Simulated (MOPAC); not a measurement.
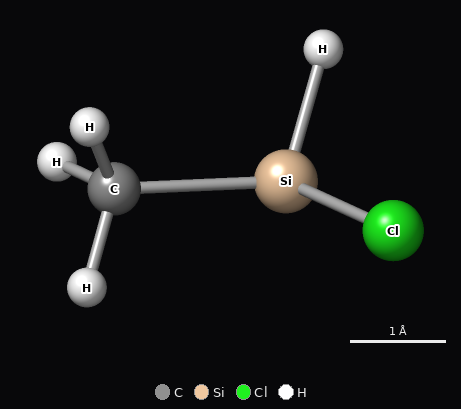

*The input geometry (ball-and-stick view, seen at a tilt).*

Bond lengths as drawn: Cl–Si 2.07 Å, C–H 1.10 to 1.11 Å, C–Si 1.85 Å and H–Si 1.49 Å.

**Run report: CH₄ClSi, geometry relaxation (part 1 of 2)**

The run: geometry relaxation of CH₄ClSi, multiplicity 2, SMILES C[SiH]Cl. Method and program: PM6-DH2, unrestricted, dispersion DH2 (MOPAC 23.2.5).

The atoms were displaced at random from an optimised geometry.

**Output**
```
MOPAC v23.2.5
PM6-DH2 CALCULATION RESULTS

 *  PM6-DH2    - CORRECT DISPERSION AND HYDROGEN BOND TERMS USING PM6-DH2
 *  DOUBLET    - SPIN STATE DEFINED AS A DOUBLET
 *  UHF        - UNRESTRICTED HARTREE-FOCK CALCULATION
 *  PRECISE    - TIGHTER CRITERIA TO BE USED
 *  EF         - USE EF ROUTINE FOR MINIMUM SEARCH
 *  THREADS=1  - MULTI-THREADING NOT USED
 *  CYCLES=    - DO A MAXIMUM OF 300 STEPS
 *  GNORM      - EXIT WHEN GRADIENT NORM DROPS BELOW 0.050
 *  AUX        - OUTPUT AUXILIARY INFORMATION
 *  DISP       - PRINT DISPERSION AND HYDROGEN BOND ENERGIES
 *  BONDS      - FINAL BOND-ORDER MATRIX TO BE PRINTED
PM6-DH2 DISP GNORM=0.05 EF UHF DOUBLET CYCLES=300 PRECISE BONDS AUX(PRECISION=6) T=10M THREADS=1
 PM6-DH2 optimise

   ATOM   CHEMICAL          X               Y               Z
  NUMBER   SYMBOL      (ANGSTROMS)     (ANGSTROMS)     (ANGSTROMS)

     1       C         -0.62818500  *   0.46511700  *  -0.31510900  *
     2      Si          0.99749100  *  -0.40047700  *  -0.10157300  *
     3      Cl          0.69699300  *  -2.31366000  *   0.64150700  *
     4       H         -0.47521900  *   1.48117300  *  -0.69567300  *
     5       H         -1.19713700  *   0.51077800  *   0.62888900  *
     6       H         -1.25201900  *  -0.07048400  *  -1.06091700  *
     7       H          1.83867100  *   0.30790700  *   0.90123800  *

          CARTESIAN COORDINATES

    NO.       ATOM           X           Y           Z

     1         C         -0.6282      0.4651     -0.3151
     2        Si          0.9975     -0.4005     -0.1016
     3        Cl          0.6970     -2.3137      0.6415
     4         H         -0.4752      1.4812     -0.6957
     5         H         -1.1971      0.5108      0.6289
     6         H         -1.2520     -0.0705     -1.0609
     7         H          1.8387      0.3079      0.9012

           Empirical Formula: C H4 Si Cl  =     7 atoms

      MOLECULAR POINT GROUP   :   C1

 DOUBLET STATE CALCULATION

          UHF CALCULATION, NO. OF ALPHA ELECTRONS =   10
                           NO. OF BETA  ELECTRONS =    9

          Geometry optimization using EF

          *********************************************
          *                                           *
          *                 WARNING                   *
          *                                           *
          *********************************************

          Dispersion parameters missing for Silicon

          *********************************************
          *                                           *
          *              END OF WARNING               *
          *                                           *
          *********************************************

          DIAGONAL MATRIX USED AS START HESSIAN
```

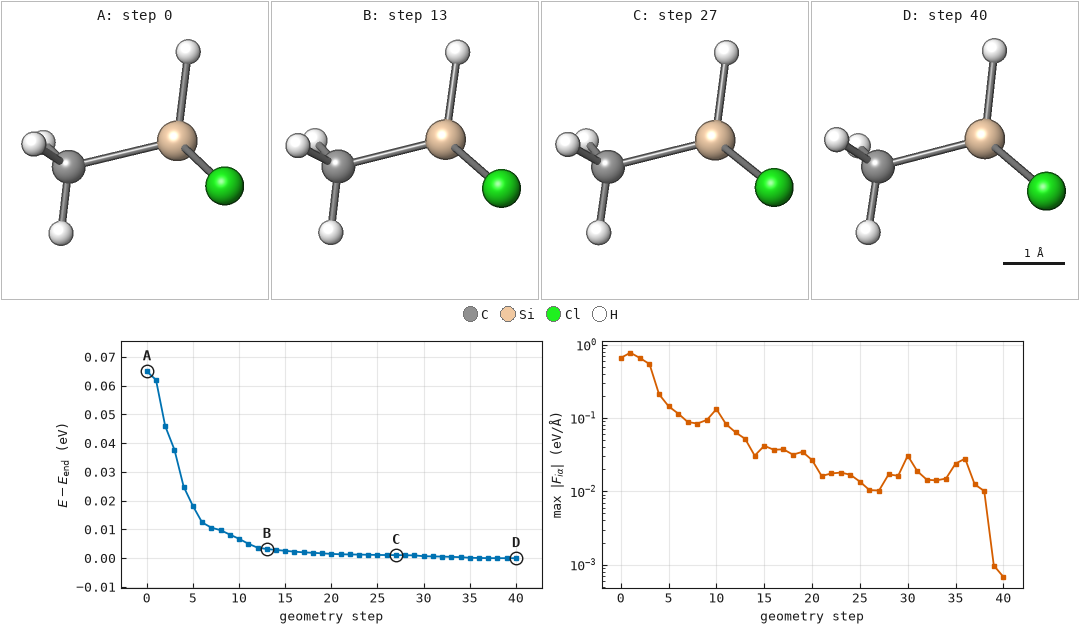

*Frames of the relaxation (ball-and-stick view, seen at a tilt) above the curves, on which the letters mark them (steps are counted from 0).*

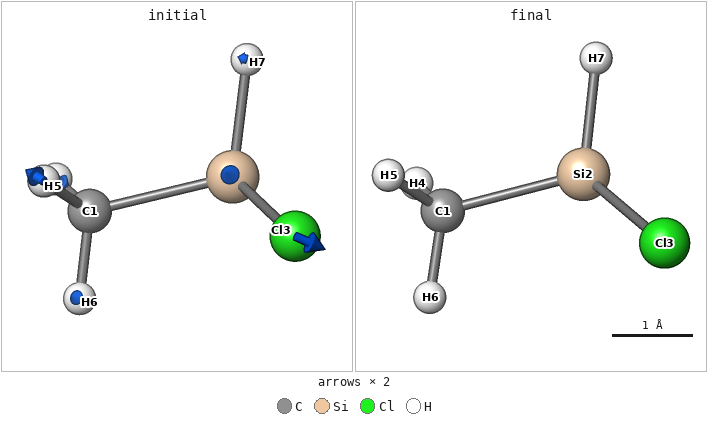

*Before (left) and after (right) the relaxation, at one scale (ball-and-stick view, seen at a tilt). The blue arrows give the displacements, magnified 2 times.*

The largest move after the best rigid fit is that of Cl3, 0.23 Å. Largest moves by element: Cl 0.23 Å, H 0.18 Å, Si 0.16 Å, C 0.02 Å. Among the contacts that change: Si2–Cl3 2.074 → 2.043 Å, Si2–H7 1.488 → 1.473 Å, C1–H4 1.096 → 1.107 Å, C1–H6 1.110 → 1.103 Å. Among the angles that change: C1–Si2–Cl3 110.2° → 118.9°, Cl3–Si2–H7 106.2° → 114.1°, Si2–C1–H6 110.2° → 112.6°. Over 40 geometry steps the energy falls by 0.065 eV. Largest force component: 0.66 eV/Å at the start, 0.00068 eV/Å at the end. (Atoms are counted from 1 in the order of the input.)

```
 CYCLE:     1 TIME:   0.008 TIME LEFT: 10.00M  GRAD.:    22.284 HEAT: -8.432551
 CYCLE:     2 TIME:   0.004 TIME LEFT: 10.00M  GRAD.:    35.179 HEAT: -8.500475
 CYCLE:     3 TIME:   0.004 TIME LEFT: 10.00M  GRAD.:    25.844 HEAT: -8.871719
 CYCLE:     4 TIME:   0.004 TIME LEFT: 10.00M  GRAD.:    23.591 HEAT: -9.061101
 CYCLE:     5 TIME:   0.004 TIME LEFT: 10.00M  GRAD.:     8.179 HEAT: -9.357883
 CYCLE:     6 TIME:   0.004 TIME LEFT: 10.00M  GRAD.:     7.698 HEAT: -9.512525
 CYCLE:     7 TIME:   0.004 TIME LEFT: 10.00M  GRAD.:     5.602 HEAT: -9.644594
 CYCLE:     8 TIME:   0.004 TIME LEFT: 10.00M  GRAD.:     3.653 HEAT: -9.686311
 CYCLE:     9 TIME:   0.004 TIME LEFT: 10.00M  GRAD.:     3.756 HEAT: -9.706713
 CYCLE:    10 TIME:   0.004 TIME LEFT: 10.00M  GRAD.:     4.589 HEAT: -9.741788
 CYCLE:    11 TIME:   0.004 TIME LEFT: 10.00M  GRAD.:     4.990 HEAT: -9.775923
 CYCLE:    12 TIME:   0.004 TIME LEFT: 10.00M  GRAD.:     3.941 HEAT: -9.815240
 CYCLE:    13 TIME:   0.004 TIME LEFT: 10.00M  GRAD.:     2.857 HEAT: -9.846578
 CYCLE:    14 TIME:   0.004 TIME LEFT: 10.00M  GRAD.:     2.202 HEAT: -9.857670
 CYCLE:    15 TIME:   0.008 TIME LEFT: 10.00M  GRAD.:     1.696 HEAT: -9.865049
 CYCLE:    16 TIME:   0.004 TIME LEFT: 10.00M  GRAD.:     1.600 HEAT: -9.871961
 CYCLE:    17 TIME:   0.004 TIME LEFT: 10.00M  GRAD.:     1.646 HEAT: -9.879104
 CYCLE:    18 TIME:   0.004 TIME LEFT: 10.00M  GRAD.:     1.592 HEAT: -9.884309
 CYCLE:    19 TIME:   0.004 TIME LEFT: 10.00M  GRAD.:     1.571 HEAT: -9.888134
 CYCLE:    20 TIME:   0.004 TIME LEFT: 10.00M  GRAD.:     1.528 HEAT: -9.892447
 CYCLE:    21 TIME:   0.004 TIME LEFT: 10.00M  GRAD.:     1.284 HEAT: -9.896862
 CYCLE:    22 TIME:   0.004 TIME LEFT: 10.00M  GRAD.:     0.903 HEAT: -9.899850
 CYCLE:    23 TIME:   0.004 TIME LEFT: 10.00M  GRAD.:     0.782 HEAT: -9.901320
 CYCLE:    24 TIME:   0.004 TIME LEFT: 10.00M  GRAD.:     0.839 HEAT: -9.902444
 CYCLE:    25 TIME:   0.004 TIME LEFT: 10.00M  GRAD.:     0.886 HEAT: -9.903917
 CYCLE:    26 TIME:   0.004 TIME LEFT: 10.00M  GRAD.:     0.700 HEAT: -9.905261
 CYCLE:    27 TIME:   0.004 TIME LEFT: 10.00M  GRAD.:     0.461 HEAT: -9.906185
 CYCLE:    28 TIME:   0.004 TIME LEFT: 10.00M  GRAD.:     0.428 HEAT: -9.906467
 CYCLE:    29 TIME:   0.004 TIME LEFT: 10.00M  GRAD.:     0.813 HEAT: -9.907675
 CYCLE:    30 TIME:   0.004 TIME LEFT: 10.00M  GRAD.:     0.749 HEAT: -9.908580
 CYCLE:    31 TIME:   0.012 TIME LEFT: 10.00M  GRAD.:     1.500 HEAT: -9.915331
 CYCLE:    32 TIME:   0.004 TIME LEFT: 10.00M  GRAD.:     0.765 HEAT: -9.917065
 CYCLE:    33 TIME:   0.004 TIME LEFT: 10.00M  GRAD.:     0.592 HEAT: -9.918364
 CYCLE:    34 TIME:   0.004 TIME LEFT: 10.00M  GRAD.:     0.729 HEAT: -9.920780
 CYCLE:    35 TIME:   0.004 TIME LEFT: 10.00M  GRAD.:     0.774 HEAT: -9.923084
 CYCLE:    36 TIME:   0.004 TIME LEFT: 10.00M  GRAD.:     1.059 HEAT: -9.927927
 CYCLE:    37 TIME:   0.004 TIME LEFT: 10.00M  GRAD.:     1.127 HEAT: -9.929550
 CYCLE:    38 TIME:   0.004 TIME LEFT: 10.00M  GRAD.:     0.499 HEAT: -9.930979
 CYCLE:    39 TIME:   0.004 TIME LEFT: 10.00M  GRAD.:     0.493 HEAT: -9.931132
 CYCLE:    40 TIME:   0.004 TIME LEFT: 10.00M  GRAD.:     0.056 HEAT: -9.931353
 CYCLE:    41 TIME:   0.004 TIME LEFT: 10.00M  GRAD.:     0.035 HEAT: -9.931358

     GRADIENT =  0.03467 IS LESS THAN CUTOFF =  0.05000

 -------------------------------------------------------------------------------
 PM6-DH2 DISP GNORM=0.05 EF UHF DOUBLET CYCLES=300 PRECISE BONDS AUX(PRECISION=6) T=10M THREADS=1
 PM6-DH2 optimise

     GEOMETRY OPTIMISED USING EIGENVECTOR FOLLOWING (EF).
     SCF FIELD WAS ACHIEVED

                              PM6-DH2 CALCULATION

          FINAL HEAT OF FORMATION =         -9.93136 KCAL/MOL =     -41.55280 KJ/MOL

          TOTAL ENERGY            =     -11630.59964 KCAL/MOL = ELECTRONIC ENERGY + CORE-CORE REPULSION
          ENERGY OF ATOMS         =      11620.95570 KCAL/MOL
                              SUM =         -9.64395 KCAL/MOL
          DISPERSION ENERGY       =         -0.28741 KCAL/MOL
                              SUM =         -9.93136 KCAL/MOL = FINAL HEAT OF FORMATION

          TOTAL ENERGY            =       -504.35054 EV
          ELECTRONIC ENERGY       =      -1225.82145 EV
          CORE-CORE REPULSION     =        721.47092 EV
          COSMO AREA              =        111.72 SQUARE ANGSTROMS
          COSMO VOLUME            =        100.27 CUBIC ANGSTROMS

          GRADIENT NORM           =          0.03467          =       0.01310 PER ATOM
          IONIZATION POTENTIAL    =          7.004364 EV
          ALPHA SOMO LUMO (EV)    =         -7.004 -0.673
          BETA  SOMO LUMO (EV)    =        -10.796 -0.911
          NO. OF ALPHA ELECTRONS  =         10
          NO. OF BETA  ELECTRONS  =          9
          MOLECULAR WEIGHT        =         79.5811         POINT GROUP:  C1

          MOLECULAR DIMENSIONS (Angstroms)

            Atom       Atom       Distance
            H     4   Cl     3     4.26625
            H     7    H     6     3.50114
            H     5   Si     2     1.75111

          SCF CALCULATIONS        =         44

          WALL-CLOCK TIME         =      0.184 SECONDS
          COMPUTATION TIME        =      0.146 SECONDS

   ATOM   CHEMICAL          X               Y               Z
  NUMBER   SYMBOL      (ANGSTROMS)     (ANGSTROMS)     (ANGSTROMS)

     1       C         -0.63468089  *   0.51497124  *  -0.34228869  *
     2      Si          0.91621872  *  -0.42847159  *   0.00721595  *
     3      Cl          0.77337678  *  -2.37866678  *   0.60057791  *
     4       H         -0.38945480  *   1.44784830  *  -0.88486275  *
     5       H         -1.18498360  *   0.80490329  *   0.56723730  *
     6       H         -1.33922314  *  -0.04816148  *  -0.97657445  *
     7       H          1.82637757  *   0.38600610  *   0.83003678  *

                             CARTESIAN COORDINATES

   1    C       -0.634680892     0.514971242    -0.342288692
   2   Si        0.916218720    -0.428471587     0.007215949
   3   Cl        0.773376780    -2.378666778     0.600577913
   4    H       -0.389454803     1.447848298    -0.884862746
   5    H       -1.184983597     0.804903293     0.567237298
   6    H       -1.339223144    -0.048161484    -0.976574453
   7    H        1.826377571     0.386006103     0.830036781

           Empirical Formula: C H4 Si Cl  =     7 atoms

      MOLECULAR POINT GROUP   :   C1

          ALPHA EIGENVALUES
 -26.29080 -25.10542 -17.24050 -14.29173 -14.12264 -12.69492 -12.05597 -11.75903
 -11.04314  -7.00436  -0.67311   0.39878   1.14911   1.57876   1.66919   2.30891
   3.51821   4.29610   5.49216   5.57084   6.70873  89.43787  89.53050  89.55391
  89.87491  89.87565

           BETA EIGENVALUES
 -25.80520 -25.02322 -16.85974 -14.21494 -14.05346 -12.36920 -11.91756 -11.61202
 -10.79558  -0.91074  -0.27313   0.65574   1.32093   1.68636   1.84521   2.45995
   3.73607   4.59573   5.51681   5.58851   6.72879  89.53162  89.61076  89.67454
  89.96714  89.97074

              NET ATOMIC CHARGES AND DIPOLE CONTRIBUTIONS

  ATOM NO.   TYPE          CHARGE      No. of ELECS.   s-Pop       p-Pop       d-Pop
    1          C          -0.776785        4.7768     1.08408     3.69271
    2         Si           0.348192        3.6518     1.36735     1.66799     0.61648
    3         Cl          -0.200070        7.2001     1.99330     5.20510     0.00167
    4          H           0.204501        0.7955     0.79550
    5          H           0.198643        0.8014     0.80136
    6          H           0.203030        0.7970     0.79697
    7          H           0.022490        0.9775     0.97751
 DIPOLE           X         Y         Z       TOTAL
 POINT-CHG.     0.535     1.833    -0.479     1.968
 HYBRID        -1.393     0.270     0.404     1.475
 SUM           -0.858     2.102    -0.075     2.272

          ATOMIC ORBITAL ELECTRON POPULATIONS

     Atom    s        px        py        pz      x^2-y^2     xz        z^2       yz        xy
    1  C   1.08408   1.27006   1.22475   1.19790
    2 Si   1.36735   0.56114   0.56022   0.54662   0.11336   0.12793   0.07890   0.11307   0.18322
    3 Cl   1.99330   1.87781   1.48180   1.84549   0.00073   0.00003   0.00023   0.00038   0.00029
    4  H   0.79550
    5  H   0.80136
    6  H   0.79697
    7  H   0.97751

                    (SZ)    =    0.500000
                    (S**2)  =    0.752658

          ATOMIC ORBITAL SPIN POPULATIONS

    Atom   Total    s     px     py     pz   x^2-y^2  xz     z^2    yz     xy
         Atomic
    1  C  0.0605  0.008  0.031  0.020  0.001
    2 Si  0.7658  0.225  0.044  0.069  0.283  0.010  0.081  0.048  0.003  0.003
    3 Cl  0.1101  0.001  0.004  0.048  0.056  0.000  0.000  0.000  0.000  0.000
    4  H -0.0020 -0.002
    5  H  0.0043  0.004
    6  H -0.0018 -0.002
    7  H  0.0633  0.063

          BONDING CONTRIBUTION OF EACH ALPHA M.O.

  0.0756  1.0016  0.6007  0.9474  0.9698  0.7546  0.5408  0.2509  0.5862  0.2496
 -0.4484 -0.3129 -0.2544 -0.1396 -0.0821 -0.3648 -0.7388 -0.8257 -0.9426 -0.9467
 -0.9181 -0.0018 -0.0007 -0.0005 -0.0001 -0.0000

          BONDING CONTRIBUTION OF EACH BETA  M.O.

  0.1419  0.9645  0.7893  0.9757  0.9943  0.8825  0.4985  0.2909  0.6997 -0.4792
 -0.3955 -0.2770 -0.1953 -0.1328 -0.0938 -0.3487 -0.7007 -0.8114 -0.9406 -0.9437
 -0.9161 -0.0011 -0.0004 -0.0010 -0.0001 -0.0001

            (VALENCIES)   BOND ORDERS

     1  C     (3.816)     2 Si 0.995     6  H 0.952     5  H 0.948     4  H 0.937     3 Cl 0.018     7  H 0.017

     2 Si     (3.917)     3 Cl 1.166     1  C 0.995     7  H 0.946     4  H 0.040     5  H 0.030     6  H 0.026

     3 Cl     (1.270)     2 Si 1.166     1  C 0.018     7  H 0.012

     4  H     (0.958)     1  C 0.937     2 Si 0.040

     5  H     (0.961)     1  C 0.948     2 Si 0.030

     6  H     (0.959)     1  C 0.952     2 Si 0.026

     7  H     (0.999)     2 Si 0.946     1  C 0.017     3 Cl 0.012

 *                    *
 * JOB ENDED NORMALLY *
 *                    *

 TOTAL JOB TIME:             0.19 SECONDS

 == MOPAC DONE ==
```

**Trajectory as extended XYZ (Å, eV, eV/Å), 41 frames, from step=0 to step=40**
```
7
Properties=species:S:1:pos:R:3:forces:R:3 step=0 energy=-0.36567
C    -0.6282    0.4651   -0.3151    0.1610  -0.3264  -0.3013
Si    0.9975   -0.4005   -0.1016   -0.1767   0.0838   0.6600
Cl    0.6970   -2.3137    0.6415    0.0870  -0.1517  -0.1255
H    -0.4752    1.4812   -0.6957   -0.0668   0.2237   0.0022
H    -1.1971    0.5108    0.6289   -0.0035   0.0593  -0.0666
H    -1.2520   -0.0705   -1.0609   -0.0169   0.1166   0.1387
H     1.8387    0.3079    0.9012    0.0160  -0.0053  -0.3074
7
Properties=species:S:1:pos:R:3:forces:R:3 step=1 energy=-0.36862
C    -0.6238    0.4565   -0.3351    0.2750   0.4550   0.7780
Si    0.9930   -0.3993   -0.0750   -0.4480  -0.3358  -0.0865
Cl    0.6982   -2.3139    0.6339    0.0735  -0.1856  -0.0546
H    -0.4765    1.4925   -0.6967   -0.0631  -0.0708   0.0008
H    -1.1950    0.5178    0.6313    0.2096   0.0254  -0.3907
H    -1.2542   -0.0633   -1.0321   -0.4356  -0.2695  -0.4976
H     1.8416    0.3073    0.8449    0.3886   0.3813   0.2507
7
Properties=species:S:1:pos:R:3:forces:R:3 step=2 energy=-0.38471
C    -0.6184    0.4610   -0.3185    0.0277   0.2142  -0.6582
Si    0.9855   -0.4042   -0.0702   -0.2618  -0.2852  -0.0514
Cl    0.7015   -2.3144    0.6324    0.0656  -0.2376  -0.0295
H    -0.4782    1.4961   -0.7041   -0.0260  -0.1887   0.0894
H    -1.1918    0.5217    0.6012   -0.2495   0.0905   0.3795
H    -1.2603   -0.0675   -1.0539    0.0748   0.0783   0.0619
H     1.8474    0.3178    0.8306    0.3693   0.3285   0.2082
7
Properties=species:S:1:pos:R:3:forces:R:3 step=3 energy=-0.39293
C    -0.6161    0.4767   -0.3298   -0.4153  -0.5448   0.0128
Si    0.9763   -0.4130   -0.0729    0.0926   0.1386   0.3113
Cl    0.7078   -2.3187    0.6343    0.0410  -0.2694  -0.0129
H    -0.4801    1.4905   -0.6936    0.0168   0.3791  -0.1461
H    -1.1937    0.5265    0.6208    0.0800   0.0556  -0.1958
H    -1.2638   -0.0685   -1.0620    0.1818   0.2418   0.2062
H     1.8578    0.3372    0.8503    0.0031  -0.0009  -0.1755
7
Properties=species:S:1:pos:R:3:forces:R:3 step=4 energy=-0.40580
C    -0.6188    0.4723   -0.3317   -0.0819   0.0300   0.0116
Si    0.9758   -0.4110   -0.0662    0.0533   0.0246   0.2108
Cl    0.7085   -2.3233    0.6327    0.0525  -0.2004  -0.0191
H    -0.4795    1.5012   -0.7030   -0.0037   0.0014  -0.0176
H    -1.1920    0.5324    0.6115   -0.0212   0.0686  -0.0094
H    -1.2626   -0.0603   -1.0500   -0.0357   0.0342  -0.0763
H     1.8624    0.3437    0.8381    0.0366   0.0416  -0.0999
7
Properties=species:S:1:pos:R:3:forces:R:3 step=5 energy=-0.41250
C    -0.6211    0.4776   -0.3354   -0.0113   0.0282   0.0013
Si    0.9723   -0.4102   -0.0523   -0.1310  -0.1444  -0.0233
Cl    0.7123   -2.3328    0.6308    0.0591  -0.0852  -0.0233
H    -0.4805    1.5067   -0.7115    0.0035  -0.0561   0.0018
H    -1.1912    0.5429    0.6074   -0.0646   0.0733   0.0112
H    -1.2658   -0.0546   -1.0554    0.0025   0.0427  -0.0357
H     1.8698    0.3561    0.8067    0.1417   0.1415   0.0681
7
Properties=species:S:1:pos:R:3:forces:R:3 step=6 energy=-0.41823
C    -0.6228    0.4851   -0.3398    0.0537   0.0709   0.0000
Si    0.9635   -0.4152   -0.0384   -0.0523  -0.0605  -0.0374
Cl    0.7193   -2.3432    0.6284    0.0551  -0.0201  -0.0109
H    -0.4814    1.5141   -0.7220    0.0308  -0.1150   0.0238
H    -1.1912    0.5606    0.6006   -0.1088   0.0730   0.0561
H    -1.2688   -0.0430   -1.0596   -0.0056   0.0106  -0.0444
H     1.8844    0.3815    0.7837    0.0272   0.0411   0.0128
7
Properties=species:S:1:pos:R:3:forces:R:3 step=7 energy=-0.42004
C    -0.6231    0.4893   -0.3414   -0.0132   0.0076   0.0303
Si    0.9581   -0.4180   -0.0311   -0.0029  -0.0265  -0.0341
Cl    0.7236   -2.3487    0.6272    0.0525   0.0141  -0.0059
H    -0.4807    1.5140   -0.7268    0.0584  -0.0517   0.0070
H    -1.1939    0.5732    0.5993   -0.0882   0.0534   0.0062
H    -1.2700   -0.0358   -1.0658    0.0241   0.0159   0.0107
H     1.8913    0.3948    0.7702   -0.0307  -0.0128  -0.0142
7
Properties=species:S:1:pos:R:3:forces:R:3 step=8 energy=-0.42092
C    -0.6238    0.4910   -0.3409   -0.0072  -0.0459   0.0419
Si    0.9561   -0.4201   -0.0284   -0.0063   0.0093  -0.0324
Cl    0.7258   -2.3502    0.6265    0.0500   0.0070   0.0003
H    -0.4786    1.5115   -0.7289    0.0755   0.0175  -0.0118
H    -1.1977    0.5812    0.5972   -0.0840   0.0412   0.0054
H    -1.2694   -0.0318   -1.0681    0.0165   0.0003   0.0186
H     1.8927    0.3992    0.7649   -0.0445  -0.0294  -0.0220
```
